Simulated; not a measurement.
A series of calculations on SiH5O4F

Part 1: Relaxation

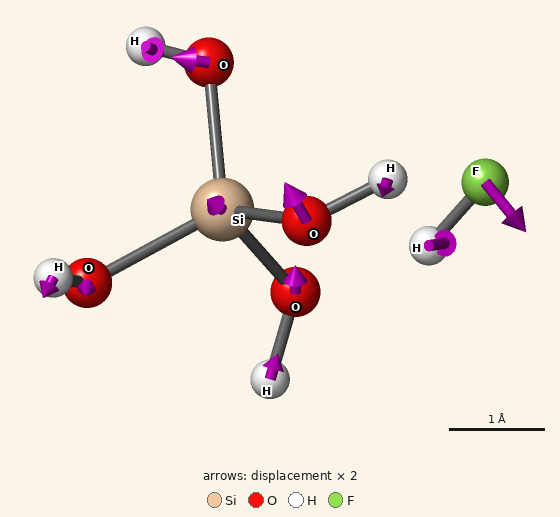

This is a relaxation of SiH$_{5}$O$_{4}$F. The starting structure is drawn; purple arrows show the displacements, 2 times their true length. The two geometries are superimposed by the best rigid fit.

A ball-and-stick model, seen face on.

The run was meant to prepare an end point of a later path (reaction) calculation, from a guessed geometry; whether the relaxed structure still is that end point isn't judged here.

Computed with RKS PBE0/def2-SVP.

Input file:
```yaml
crystal:
  periodic: [false, false, false]
  atoms:
    - { symbol: Si, position_ang: [-0.34107, -0.172299, 0.124116] }
    - { symbol: O, position_ang: [-0.363958, -0.269272, 1.774212] }
    - { symbol: H, position_ang: [-0.179283, 0.569505, 2.221218] }
    - { symbol: O, position_ang: [1.232326, 0.142576, -0.361747] }
    - { symbol: H, position_ang: [1.748327, -0.661427, -0.49662] }
    - { symbol: O, position_ang: [-1.318992, 1.027349, -0.411866] }
    - { symbol: H, position_ang: [-1.520184, 1.012578, -1.351811] }
    - { symbol: O, position_ang: [-0.68567, -1.661008, -0.493487] }
    - { symbol: H, position_ang: [-1.311292, -2.184006, 0.017299] }
    - { symbol: F, position_ang: [1.068725, 1.746601, 1.610713] }
    - { symbol: H, position_ang: [1.325771, 1.018402, 1.080274] }
basis:
  gaussian: { orbitals: def2-SVP }
hamiltonian:
  xc: pbe0
relax:
  f_tol: 0.03
  max_steps: 50
```

Command:
```bash
dft run input.yaml --threads 4 --pin off --max-ram 5120MiB --backend cpu --events-out ev --progress --plain --runs-dir out
```

Q: What happened in the run?

A: F10 moves most after the best rigid fit: 0.35 Å. Largest moves by element: F 0.35 Å, H 0.30 Å, O 0.26 Å, Si 0.13 Å. Near-neighbour distances that change, for instance: Si1–O2 1.653 → 1.633 Å, F10–H11 0.937 → 0.949 Å, Si1–O4 1.677 → 1.686 Å. Among the angles between lasting bonds that change: O2–Si1–O4 108.3° → 110.9°, O4–Si1–O6 109.1° → 106.8°. Among other motions, groups turn about Si1–O2 by about 30°, Si1–O6 by about 25°. Over 9 geometry steps the energy falls by 27.9 kJ/mol. The largest force component goes from 0.69 to 0.015 eV/Å.

Part 2: Relaxation

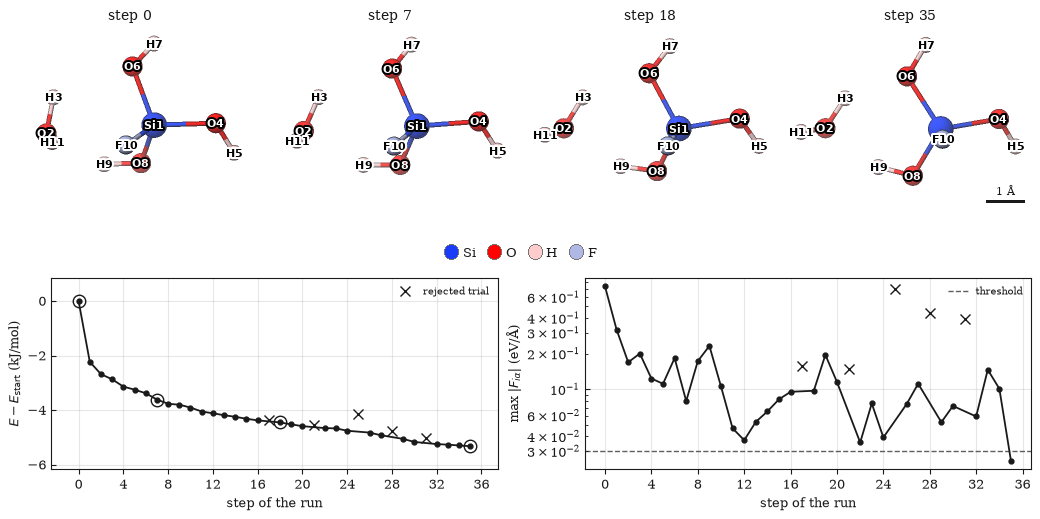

Frames of a relaxation of SiH₅O₄F, marked on the history of the run. Style: ball-and-stick. Shown face on.

The run was meant to prepare an end point of a later path (reaction) calculation, from a guessed geometry; whether the relaxed structure still is that end point isn't judged here.

Computed with RKS PBE0/def2-SVP. (no spin polarisation; force threshold 0.03 eV/Å; at most 50 steps)

Question: What happens along the run?

Answer: The largest move after the best rigid fit is that of H11, 1.20 Å. By element the largest moves are H 1.20 Å, F 1.10 Å, O 0.84 Å, Si 0.32 Å. Near-neighbour distances that change, for instance: O2–H11 0.984 → 0.964 Å, Si1–O8 1.634 → 1.622 Å, Si1–O6 1.651 → 1.663 Å, O8–H9 0.977 → 0.987 Å. Among the angles between lasting bonds that change: O6–Si1–O8 115.7° → 109.0°, Si1–O8–H9 107.2° → 112.8°, O4–Si1–O8 109.0° → 113.7°. Among other motions, groups turn about Si1–O6 by about 65°, Si1–O8 by about 50°. The energy falls by 5.32 kJ/mol in 30 accepted moves (35 points after the start). Largest force component: 0.74 eV/Å at the start, 0.025 eV/Å at the end. The line search rejected the trial steps at points 17, 21, 25, 28, 31 of the run, counted from 0. The run took 56 s on 4 threads of Arm Neoverse V2, with other jobs on the host, peak memory 0.26 GiB. From step 0 to 7: H11 moves most (0.43 Å), energy −3.61 kJ/mol. From step 7 to 18: H11 moves most (0.49 Å), energy −0.84 kJ/mol. From step 18 to 35: H and F atoms move most (0.44 Å), energy −0.87 kJ/mol.

| step | E − E(0), kJ/mol | largest force component, eV/Å | note |
| --- | --- | --- | --- |
| 0 | 0.00 | 0.7377 |  |
| 1 | -2.23 | 0.3181 |  |
| 2 | -2.68 | 0.1689 |  |
| 3 | -2.87 | 0.2002 |  |
| 4 | -3.14 | 0.1232 |  |
| 5 | -3.25 | 0.1112 |  |
| 6 | -3.38 | 0.1832 |  |
| 7 | -3.61 | 0.0794 |  |
| 8 | -3.77 | 0.1728 |  |
| 9 | -3.80 | 0.2322 |  |
| 10 | -3.91 | 0.1055 |  |
| 11 | -4.05 | 0.0468 |  |
| 13 | -4.19 | 0.0530 |  |
| 14 | -4.25 | 0.0650 |  |
| 15 | -4.32 | 0.0822 |  |
| 17 | -4.37 | 0.1568 | rejected |
| 18 | -4.45 | 0.0971 |  |
| 19 | -4.52 | 0.1951 |  |
| 21 | -4.54 | 0.1469 | rejected |
| 22 | -4.66 | 0.0355 |  |
| 23 | -4.67 | 0.0758 |  |
| 24 | -4.76 | 0.0392 |  |
| 26 | -4.82 | 0.0748 |  |
| 27 | -4.92 | 0.1113 |  |
| 28 | -4.78 | 0.4408 | rejected |
| 30 | -5.17 | 0.0723 |  |
| 31 | -5.03 | 0.3914 | rejected |
| 32 | -5.25 | 0.0589 |  |
| 34 | -5.30 | 0.1010 |  |
| 35 | -5.32 | 0.0249 |  |

Part 3: Path

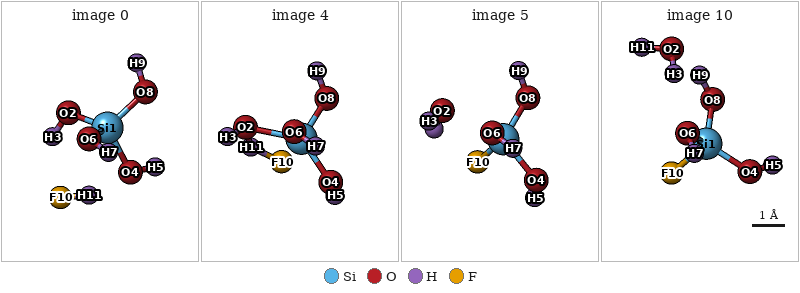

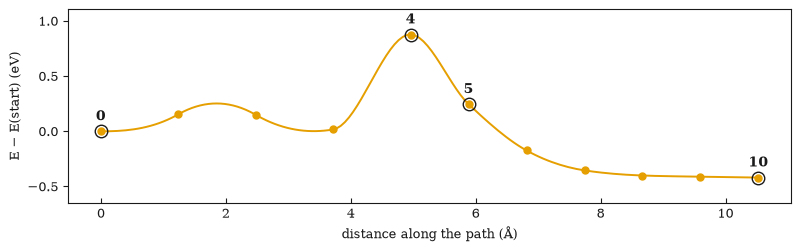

NEB run on SiH$_{5}$O$_{4}$F. Images are numbered from 0 (start) to 10 (end). The picture is a ball-and-stick view, seen from a free direction.

The calculation used RKS PBE0/def2-SVP. Set-up: 9 movable images; climbing image; force threshold 0.05 eV/Å; iteration limit 60; starting path through a guess of the saddle point.

Read off the barrier and say what moves.

Forward barrier 0.88 eV, backward barrier 1.30 eV, with image 4 at the top; the reaction energy is −0.42 eV. The profile has 2 maxima (images 1, 4) with a dip at image 3 (+0.02 eV), so the process runs in steps. The path has more than one stage, and so few images may leave a stage unresolved. Breaking: F10–H11 (0.95 → 1.20 at the top → 4.33 Å), Si1–O2 (1.63 → 1.82 at the top → 3.31 Å). Forming: O2–H11 (2.70 → 1.15 at the top → 0.96 Å), Si1–F10 (3.10 → 1.99 at the top → 1.61 Å). The band converged in 51 iterations. The largest component of the band force went from 230 to 0.047 eV/Å. The climbing image converged on the top of the path. Its vibrational analysis gives 2 imaginary modes over 30i cm⁻¹, so it isn't confirmed as a transition state.

The run took 12 min on 4 threads of Arm Neoverse V2, on a shared host, peak memory 0.27 GiB.
